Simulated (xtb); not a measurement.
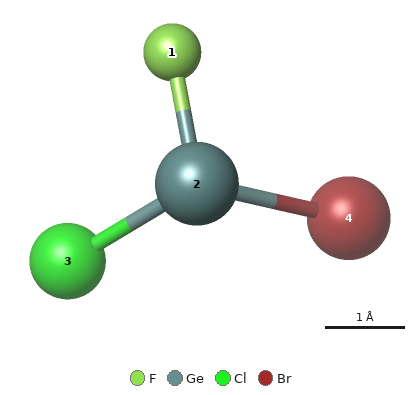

**Figure 1.** The structure as given in the input (ball-and-stick view, seen at a tilt; atoms are numbered from 1 in the order of the input). Sticks mark near contacts.

Frequency calculation, with input and output: GeBrClF

GeBrClF, multiplicity 2, SMILES [F][Ge]([Cl])[Br], computed with GFN1-xTB (xtb 6.7.1).

The geometry was optimised with GFN1-xTB.

Input (input.xyz)
```
4

F      0.366052    -1.482419     0.638780
Ge    -0.205802     0.161972     0.592337
Cl     1.544763     1.213179    -0.038680
Br    -1.705014     0.107268    -1.192436
```

File xtb.inp
```
$hess
   step=0.005
$end
```

Hardware: 1 thread of Intel Xeon @ 2.50GHz (Skylake/Cascade Lake), 189 GiB of memory available, shared host.

Run as:
```bash
xtb input.xyz -I xtb.inp -c 0 --uhf 1 --hess --gfn 1 > out.txt
```

Log
```
* xtb version 6.7.1
   ID    Z sym.   atoms
    1    9 F      1
    2   32 Ge     2
    3   17 Cl     3
    4   35 Br     4

           -------------------------------------------------
          |                Calculation Setup                |
           -------------------------------------------------

          program call               : xtb input.xyz -I xtb.inp -c 0 --uhf 1 --hess --gfn 1
          coordinate file            : input.xyz
          omp threads                :                     1

           -------------------------------------------------
          |                 G F N 1 - x T B                 |
           -------------------------------------------------

      * Hamiltonian:
        H0-scaling (s, p, d)           1.850000    2.250000    2.000000
        zeta-weighting                 0.000000
      * Dispersion:
        s8                             2.400000
        a1                             0.630000
        a2                             5.000000
        s9                             0.000000
      * Repulsion:
        kExp                           1.500000
        rExp                           1.000000
      * Coulomb:
        alpha                          2.000000
        third order                    atomic
        anisotropic                    false
      * Halogen bond correction:
        rad-scale                      1.300000
        damping                        0.440000

          ...................................................
          :                      SETUP                      :
          :.................................................:
          :  # basis functions                  34          :
          :  # atomic orbitals                  31          :
          :  # shells                           11          :
          :  # electrons                        25          :
          :  # halogen bonds                     0          :
          :  max. iterations                   250          :
          :  Hamiltonian                  GFN1-xTB          :
          :  restarted?                      false          :
          :  GBSA solvation                  false          :
          :  PC potential                    false          :
          :  electronic temp.          300.0000000     K    :
          :  accuracy                    1.0000000          :
          :  -> integral cutoff          0.2500000E+02      :
          :  -> integral neglect         0.1000000E-07      :
          :  -> SCF convergence          0.1000000E-05 Eh   :
          :  -> wf. convergence          0.2000000E-04 e    :
          :  Broyden damping             0.4000000          :
          :  net charge                          0          :
          :  unpaired electrons                  1          :
          ...................................................

 iter      E             dE          RMSdq      gap      omega  full diag
   1    -14.8158823 -0.148159E+02  0.643E+00    4.94       0.0  T
   2    -14.4352145  0.380668E+00  0.676E+00    2.96       1.0  T
   3    -15.0350057 -0.599791E+00  0.195E+00    4.84       1.0  T
   4    -15.0402463 -0.524063E-02  0.666E-01    4.83       1.0  T
   5    -15.0412820 -0.103565E-02  0.227E-01    4.78       1.0  T
   6    -15.0413858 -0.103780E-03  0.508E-02    4.77       1.0  T
   7    -15.0413892 -0.344331E-05  0.119E-02    4.77       4.2  T
   8    -15.0413893 -0.114371E-06  0.621E-03    4.77       8.1  T
   9    -15.0413897 -0.331678E-06  0.140E-03    4.77      35.8  T
  10    -15.0413897 -0.143816E-07  0.645E-04    4.77      77.5  T
  11    -15.0413897 -0.374012E-08  0.120E-04    4.77     417.5  T
  12    -15.0413897 -0.128837E-09  0.183E-06    4.77   27283.0  T

   *** convergence criteria satisfied after 12 iterations ***

         #    Occupation            Energy/Eh            Energy/eV
      -------------------------------------------------------------
         1        2.0000           -0.9040249             -24.5998
       ...           ...                  ...                  ...
         7        2.0000           -0.5003947             -13.6164
         8        2.0000           -0.4825700             -13.1314
         9        2.0000           -0.4751573             -12.9297
        10        2.0000           -0.4708831             -12.8134
        11        2.0000           -0.4573504             -12.4451
        12        2.0000           -0.4531646             -12.3312
        13        1.0000           -0.3745200             -10.1912 (HOMO)
        14                         -0.1990715              -5.4170 (LUMO)
        15                         -0.1757370              -4.7820
        16                         -0.1606032              -4.3702
        17                         -0.1251459              -3.4054
        18                         -0.1133480              -3.0844
       ...                                ...                  ...
        31                          0.2091170               5.6904
      -------------------------------------------------------------
                  HL-Gap            0.1754485 Eh            4.7742 eV
             Fermi-level           -0.3503190 Eh           -9.5327 eV

 SCC (total)                   0 d,  0 h,  0 min,  0.015 sec
 SCC setup                      ...        0 min,  0.000 sec (  0.816%)
 Dispersion                     ...        0 min,  0.000 sec (  0.268%)
 classical contributions        ...        0 min,  0.000 sec (  0.133%)
 integral evaluation            ...        0 min,  0.003 sec ( 22.671%)
 iterations                     ...        0 min,  0.006 sec ( 36.586%)
 molecular gradient             ...        0 min,  0.006 sec ( 37.053%)
 printout                       ...        0 min,  0.000 sec (  2.204%)

         :::::::::::::::::::::::::::::::::::::::::::::::::::::
         ::                     SUMMARY                     ::
         :::::::::::::::::::::::::::::::::::::::::::::::::::::
         :: total energy             -15.026909369444 Eh    ::
         :: gradient norm              0.000004539668 Eh/a0 ::
         :: HOMO-LUMO gap              4.774195785908 eV    ::
         ::.................................................::
         :: SCC energy               -15.041389670196 Eh    ::
         :: -> electrostatic           0.031066514718 Eh    ::
         :: repulsion energy           0.016008651022 Eh    ::
         :: dispersion energy         -0.001528350270 Eh    ::
         :: halogen bond corr.         0.000000000000 Eh    ::
         :: add. restraining           0.000000000000 Eh    ::
         :: total charge              -0.000000000000 e     ::
         :::::::::::::::::::::::::::::::::::::::::::::::::::::

           -------------------------------------------------
          |                Numerical Hessian                |
           -------------------------------------------------
step length          :   0.00500
SCC accuracy         :   0.30000
Hessian scale factor :   1.00000
frozen atoms in %    :   0.00000    0
RMS gradient         :   0.00000
estimated CPU  time      0.00 min

writing file <hessian>.

 projected vibrational frequencies (cm⁻¹)
eigval :       -0.00    -0.00    -0.00    -0.00     0.00     0.00
eigval :      111.21   156.34   179.91   311.27   376.57   452.89
           -------------------------------------------------
          |                Property Printout                |
           -------------------------------------------------

    * Orbital Energies and Occupations

         #    Occupation            Energy/Eh            Energy/eV
      -------------------------------------------------------------
         1        2.0000           -0.9040249             -24.5998
         2        2.0000           -0.7816040             -21.2685
         3        2.0000           -0.7169221             -19.5084
         4        2.0000           -0.5793679             -15.7654
         5        2.0000           -0.5089753             -13.8499
Molecule has no symmetry elements
It seems to be the C1 point group
         6        2.0000           -0.5056292             -13.7589
         7        2.0000           -0.5003947             -13.6164
         8        2.0000           -0.4825700             -13.1314
         9        2.0000           -0.4751573             -12.9297
        10        2.0000           -0.4708831             -12.8134
        11        2.0000           -0.4573504             -12.4451
        12        2.0000           -0.4531646             -12.3312
        13        1.0000           -0.3745200             -10.1912 (HOMO)
        14                         -0.1990715              -5.4170 (LUMO)
        15                         -0.1757370              -4.7820
        16                         -0.1606032              -4.3702
        17                         -0.1251459              -3.4054
        18                         -0.1133480              -3.0844
        19                         -0.0855277              -2.3273
        20                         -0.0792508              -2.1565
        21                         -0.0567543              -1.5444
        22                         -0.0453512              -1.2341
        23                         -0.0434926              -1.1835
        24                         -0.0381726              -1.0387
       ...                                ...                  ...
        31                          0.2091170               5.6904
      -------------------------------------------------------------
                  HL-Gap            0.1754485 Eh            4.7742 eV
             Fermi-level           -0.3503190 Eh           -9.5327 eV

  Mulliken/CM5 charges         n(s)   n(p)   n(d)
     1F    -0.34014 -0.34995   1.843  5.497  0.000
     2Ge    0.52012  0.48840   1.426  1.423  0.631
     3Cl   -0.11394 -0.10055   1.941  5.176 -0.003
     4Br   -0.06604 -0.03790   1.956  5.102  0.008

Wiberg/Mayer (AO) data.
largest (>0.10) Wiberg bond orders for each atom

 ---------------------------------------------------------------------------
     #   Z sym  total        # sym  WBO       # sym  WBO       # sym  WBO
 ---------------------------------------------------------------------------
     1   9 F    1.115 --     2 Ge   1.005
     2  32 Ge   3.602 --     4 Br   1.327     3 Cl   1.270     1 F    1.005
     3  17 Cl   1.395 --     2 Ge   1.270
     4  35 Br   1.458 --     2 Ge   1.327
 ---------------------------------------------------------------------------

Topologies differ in total number of bonds
Writing topology from bond orders to xtbtopo.mol

 dipole moment from electron density (au)
     X       Y       Z
  -0.4006   0.6315   0.9466  total (Debye):    3.066

           -------------------------------------------------
          |               Frequency Printout                |
           -------------------------------------------------
 projected vibrational frequencies (cm⁻¹)
eigval :       -0.00    -0.00    -0.00    -0.00     0.00     0.00
eigval :      111.21   156.34   179.91   311.27   376.57   452.89
 reduced masses (amu)
   1: 61.62   2: 65.55   3: 59.01   4: 50.23   5: 57.57   6: 50.39   7: 51.03   8: 37.42
   9: 34.87  10: 74.08  11: 49.03  12: 30.14
 IR intensities (km·mol⁻¹)
   1:  0.65   2:  0.10   3:  0.93   4:  1.38   5:  0.48   6:  0.22   7:  3.41   8: 14.19
   9: 19.31  10: 33.20  11:127.91  12:140.05
 Raman intensities (Ä⁴*amu⁻¹)
   1:  0.00   2:  0.00   3:  0.00   4:  0.00   5:  0.00   6:  0.00   7:  0.00   8:  0.00
   9:  0.00  10:  0.00  11:  0.00  12:  0.00
 output can be read by thermo (or use thermo option).
 writing <g98.out> molden fake output.
 recommended (thermochemical) frequency scaling factor: 1.0
           -------------------------------------------------
          |             Thermodynamic Functions             |
           -------------------------------------------------

c1  symmetry found (for desy threshold:  0.10E+00) used in thermo

          ...................................................
          :                      SETUP                      :
          :.................................................:
          :  # frequencies                           6      :
          :  # imaginary freq.                       0      :
          :  linear?                             false      :
          :  only rotor calc.                    false      :
          :  symmetry                               c1      :
          :  rotational number                       1      :
          :  scaling factor                  1.0000000      :
          :  rotor cutoff                   50.0000000 cm⁻¹ :
          :  imag. cutoff                  -20.0000000 cm⁻¹ :
          :.................................................:

    mode    ω/cm⁻¹     T·S(HO)/kcal·mol⁻¹    T·S(FR)/kcal·mol⁻¹   T·S(vib)
   ------------------------------------------------------------------------
       1    111.21    -0.96828 ( 96.07%)    -0.81960 (  3.93%)    -0.96245
       2    156.34    -0.77330 ( 98.96%)    -0.71874 (  1.04%)    -0.77273
       3    179.91    -0.69450 ( 99.41%)    -0.67715 (  0.59%)    -0.69439
   ------------------------------------------------------------------------

   temp. (K)  partition function   enthalpy   heat capacity  entropy
                                   cal/mol     cal/K/mol   cal/K/mol   J/K/mol
 298.15  VIB   13.6                 1844.388     10.177     11.345
         ROT  0.399E+06              888.752      2.981     28.612
         INT  0.541E+07             2733.140     13.158     39.957
         TR   0.288E+28             1481.254      4.968     41.867
         TOT                        4214.3938    18.1265    81.8243   342.3528

       T/K    H(0)-H(T)+PV         H(T)/Eh          T*S/Eh         G(T)/Eh
   ------------------------------------------------------------------------
    298.15    0.671606E-02    0.103342E-01    0.388774E-01   -0.285431E-01
   ------------------------------------------------------------------------

         :::::::::::::::::::::::::::::::::::::::::::::::::::::
         ::                  THERMODYNAMIC                  ::
         :::::::::::::::::::::::::::::::::::::::::::::::::::::
         :: total free energy         -15.055452497043 Eh   ::
         ::.................................................::
         :: total energy              -15.026909369444 Eh   ::
         :: zero point energy           0.003618166806 Eh   ::
         :: G(RRHO) w/o ZPVE           -0.032161294405 Eh   ::
         :: G(RRHO) contrib.           -0.028543127599 Eh   ::
         :::::::::::::::::::::::::::::::::::::::::::::::::::::

           -------------------------------------------------
          | TOTAL ENERGY              -15.026909369444 Eh   |
          | TOTAL ENTHALPY            -15.016575138608 Eh   |
          | TOTAL FREE ENERGY         -15.055452497043 Eh   |
          | GRADIENT NORM               0.000004532319 Eh/α |
          | HOMO-LUMO GAP               4.774195564087 eV   |
           -------------------------------------------------

------------------------------------------------------------------------
------------------------------------------------------------------------
 total:
 *  cpu-time:     0 d,  0 h,  0 min,  0.327 sec
 * ratio c/w:     0.916 speedup
 SCF:
 *  cpu-time:     0 d,  0 h,  0 min,  0.015 sec
 * ratio c/w:     0.973 speedup
 analytical hessian:
 *  cpu-time:     0 d,  0 h,  0 min,  0.299 sec
 * ratio c/w:     0.911 speedup
```

Standard error
```
normal termination of xtb
```

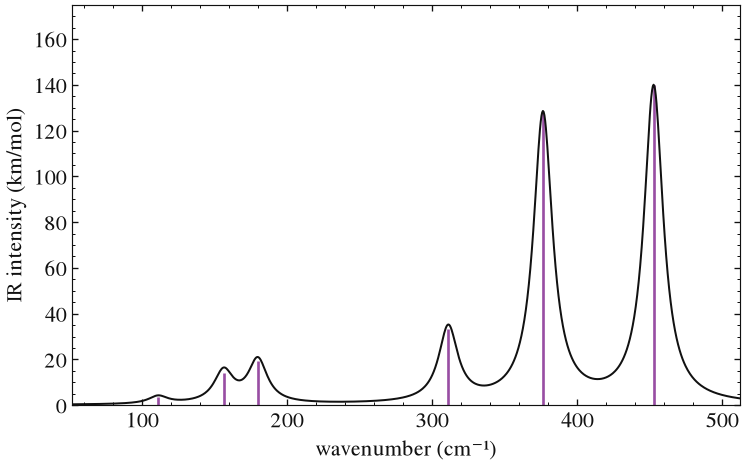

**Figure 2.** Harmonic infrared spectrum, unscaled: sticks (degenerate modes added up, dark ones marked on the axis) with a Lorentzian envelope of 16 cm⁻¹ full width, scaled to the tallest stick. 6 modes from 111 to 453 cm⁻¹, none imaginary. The strongest line is at 453 cm⁻¹ (140 km/mol). All modes, in cm⁻¹ (km/mol): 111 (3.4), 156 (14.2), 180 (19.3), 311 (33), 377 (128), 453 (140).

Key numbers

- outcome: converged
- electrons treated: 25
- total energy: −15.026909 hartree
- dispersion energy: −0.001528 hartree
- basis functions: 34
- zero-point energy: 0.003618 hartree
- dipole moment: 3.07 D
- wavenumbers, lowest and highest: 111 and 453 cm⁻¹
- peak memory: 0.073 GiB

Notes

Settings noted for this run: method = gfn1-xtb; task = frequencies; x = {"hess_step": 0.005}; geo = {"prev": "A"}. Also noted for this run: no spin polarisation: high-spin states lie too high.
